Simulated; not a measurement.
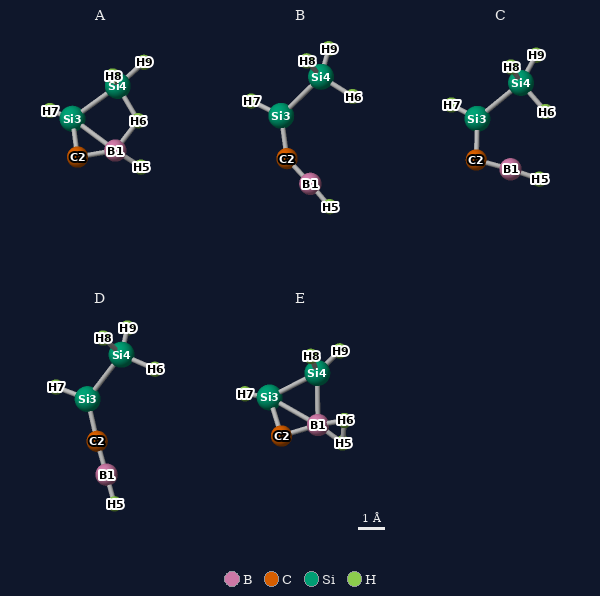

5 geometries from one relaxation of CH$_{5}$BSi$_{2}$, in shuffled order. A ball-and-stick model, seen at a tilt.



Method: RKS PBE-D4/def2-SVP. Settings: force threshold 0.03 eV/Å; at most 250 steps.

Question: Put them in the order of the run, from the start to the converged end.

Answer: E, A, C, B, D. They are steps 0, 5, 10, 16, 24, at +75.2 kcal/mol, +32.2 kcal/mol, +8.51 kcal/mol, +2.37 kcal/mol relative to the last. The atom that moves furthest after the best rigid fit is H5 (2.62 Å). Largest moves by element: H 2.62 Å, B 2.02 Å, C 0.77 Å, Si 0.75 Å. Some distances before and after: H5–H6 1.036 → 5.557 Å, B1–H6 1.150 → 4.640 Å, B1–Si4 2.036 → 4.760 Å, B1–Si3 2.337 → 3.077 Å. New bonds form: Si4–H6 (2.18 → 1.50 Å). Bonds break: B1–H6 (1.15 → 4.64 Å), B1–Si4 (2.04 → 4.76 Å). Among the angles between lasting bonds that change: B1–C2–Si3 91.9° → 176.6°, C2–B1–H5 126.5° → 179.6°, C2–Si3–Si4 88.8° → 123.6°. The energy falls by 75.2 kcal/mol in 23 accepted moves (24 points after the start). Largest force component: 4.3 eV/Å at the start, 0.02 eV/Å at the end. The line search rejected the trial step at point 20 of the run, counted from 0. The run took 93 s on 2 threads of AMD EPYC 7571, with other jobs on the host.
